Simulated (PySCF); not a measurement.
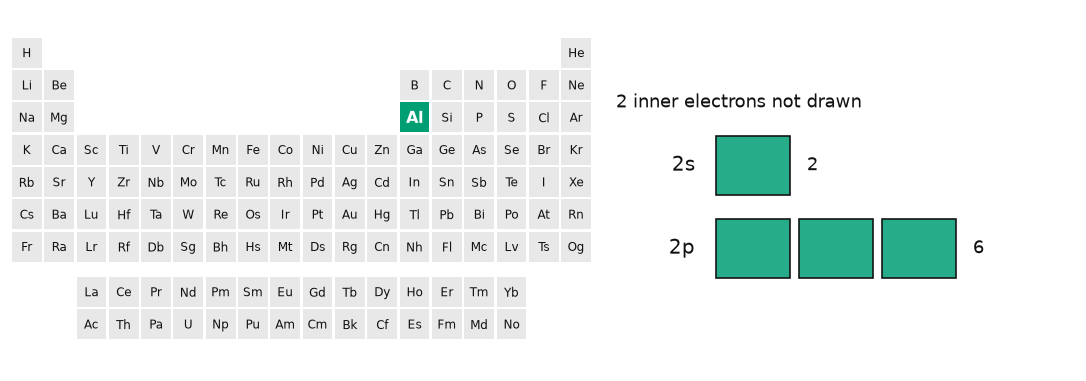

Fig. 1: Left, the place of aluminium in the periodic table; right, the outer shells of the nominal configuration: a box for each of the 2l + 1 orbitals, shaded by the share of the shell that is filled, with the electron count at the right.

# Run report: Al³⁺, atomic calculation

System: Al³⁺, configuration 1s2 2s2 2p6, multiplicity 1.
Method: unrestricted TPSS, jorge-DZP-DKH, spin-free X2C-1e, Gaussian nucleus (PySCF).

Input file:
```python
from pyscf import gto, scf, dft, mp, cc
import basis_set_exchange as bse
mol = gto.M(atom="Al 0 0 0", charge=3, spin=0, symmetry="D2h",
            basis=gto.basis.parse(bse.get_basis("jorge-DZP-DKH", elements=["Al"], fmt="nwchem", header=False)),
            nucmod="G")
mf = dft.UKS(mol, xc="TPSS").sfx2c1e()
mf.irrep_nelec = {'Ag': (2, 2), 'B1u': (1, 1), 'B2u': (1, 1), 'B3u': (1, 1)}
mf.kernel()
```

The script is an equivalent of what the driver set up; the driver computed the properties (radii, ⟨L²⟩, response) afterwards. It also set what the script leaves out: max_cycle = 50, level_shift = 2.0, guess = 1e. It held the occupations shell by shell, which the script's counts by irreducible representation don't always enforce.

The run was one of a batch that the task file lists, launched with:
```bash
OMP_NUM_THREADS=1 python <driver script> TASK.json OUT
```

Log (extracts):
```
damping factor = 0
level_shift factor = 2.0
DIIS = <class 'pyscf.scf.diis.CDIIS'>
diis_start_cycle = 1
diis_space = 10
diis_damp = 0
SCF conv_tol = 1e-09
SCF conv_tol_grad = None
number electrons alpha = 5  beta = 5
irrep_nelec {'Ag': (2, 2), 'B1g': (0, 0), 'B2g': (0, 0), 'B3g': (0, 0), 'B1u': (1, 1), 'B2u': (1, 1), 'B3u': (1, 1)}
XC functionals = TPSS
    J. Tao, J. P. Perdew, V. N. Staroverov, and G. E. Scuseria.,  Phys. Rev. Lett. 91, 146401 (2003)
    J. P. Perdew, J. Tao, V. N. Staroverov, and G. E. Scuseria.,  J. Chem. Phys. 120, 6898 (2004)
    J. Tao, J. P. Perdew, V. N. Staroverov, and G. E. Scuseria.,  Phys. Rev. Lett. 91, 146401 (2003)
    J. P. Perdew, J. Tao, V. N. Staroverov, and G. E. Scuseria.,  J. Chem. Phys. 120, 6898 (2004)
alpha HOMO (B1u) = -2.47274417799021  LUMO (Ag) = 0.866697997049023
  HOMO = -2.47274417799  LUMO = 0.866697997049  gap/eV = 90.87085
cycle= 1 E= -240.841701222137  delta_E= -5.76  |g|= 0.588  |ddm|= 2.58
alpha HOMO (B1u) = -3.78634808349903  LUMO (Ag) = 0.83444535571067
  HOMO = -3.7863480835  LUMO = 0.834445355711  gap/eV = 125.73819
cycle= 2 E= -240.855897935948  delta_E= -0.0142  |g|= 0.0621  |ddm|= 0.0887
alpha HOMO (B1u) = -3.838360786388  LUMO (Ag) = 0.822436808508648
  HOMO = -3.83836078639  LUMO = 0.822436808509  gap/eV = 126.82676
cycle= 3 E= -240.856610414602  delta_E= -0.000712  |g|= 0.0186  |ddm|= 0.0252
alpha HOMO (B1u) = -3.84499509196779  LUMO (Ag) = 0.818541802151159
  HOMO = -3.84499509197  LUMO = 0.818541802151  gap/eV = 126.90130
cycle= 4 E= -240.856691477455  delta_E= -8.11e-05  |g|= 0.00671  |ddm|= 0.0081
alpha HOMO (B1u) = -3.84488654114802  LUMO (Ag) = 0.818078887206575
  HOMO = -3.84488654115  LUMO = 0.818078887207  gap/eV = 126.88575
cycle= 5 E= -240.856703162777  delta_E= -1.17e-05  |g|= 0.00247  |ddm|= 0.00263
alpha HOMO (B1u) = -3.84552559361906  LUMO (Ag) = 0.817955043101037
  HOMO = -3.84552559362  LUMO = 0.817955043101  gap/eV = 126.89977
cycle= 6 E= -240.856704728469  delta_E= -1.57e-06  |g|= 0.000979  |ddm|= 0.00103
alpha HOMO (B1u) = -3.84548752944048  LUMO (Ag) = 0.817950284130411
  HOMO = -3.84548752944  LUMO = 0.81795028413  gap/eV = 126.89861
cycle= 7 E= -240.856704974058  delta_E= -2.46e-07  |g|= 0.000391  |ddm|= 0.000356
alpha HOMO (B1u) = -3.8454921681588  LUMO (Ag) = 0.817949047359207
  HOMO = -3.84549216816  LUMO = 0.817949047359  gap/eV = 126.89870
cycle= 8 E= -240.856705012666  delta_E= -3.86e-08  |g|= 0.000158  |ddm|= 0.000131
alpha HOMO (B1u) = -3.84549286618431  LUMO (Ag) = 0.817949246060749
  HOMO = -3.84549286618  LUMO = 0.817949246061  gap/eV = 126.89872
cycle= 9 E= -240.856705018867  delta_E= -6.2e-09  |g|= 6.42e-05  |ddm|= 4.9e-05
alpha HOMO (B1u) = -3.84549283460089  LUMO (Ag) = 0.817949220838159
  HOMO = -3.8454928346  LUMO = 0.817949220838  gap/eV = 126.89872
cycle= 10 E= -240.856705019878  delta_E= -1.01e-09  |g|= 2.61e-05  |ddm|= 1.86e-05
alpha HOMO (B1u) = -3.84549283497571  LUMO (Ag) = 0.817949221284103
  HOMO = -3.84549283498  LUMO = 0.817949221284  gap/eV = 126.89872
cycle= 11 E= -240.856705020043  delta_E= -1.65e-10  |g|= 1.06e-05  |ddm|= 7.2e-06
converged SCF energy = -240.856705020043  <S^2> = -1.7763568e-15  2S+1 = 1
```

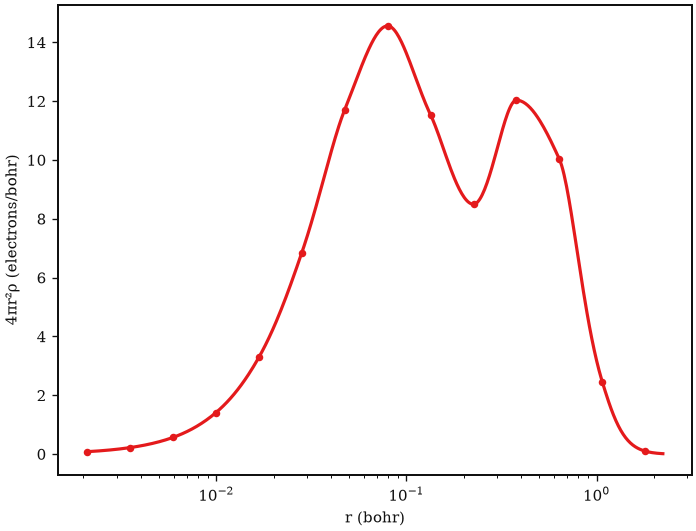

Fig. 2: Spherically averaged radial density 4πr²ρ of the mean field; markers are the stored points, which are sparse, and the line is a monotone interpolation between them. The largest stored value is 14.6 electrons/bohr at r = 0.080 bohr. Root-mean-square radii of the shells: 1s 0.139, 2p 0.671, 2s 0.679 bohr.

Summary:

- outcome: converged
- total energy: −240.856705 hartree
- SCF iterations: 11
- hardware: 1 thread of Arm Neoverse N1, 45 GiB of memory available, shared host
- wall time: 0.76 s

Remarks:

To bear in mind: level shift left on, which raises the virtual orbital energies.
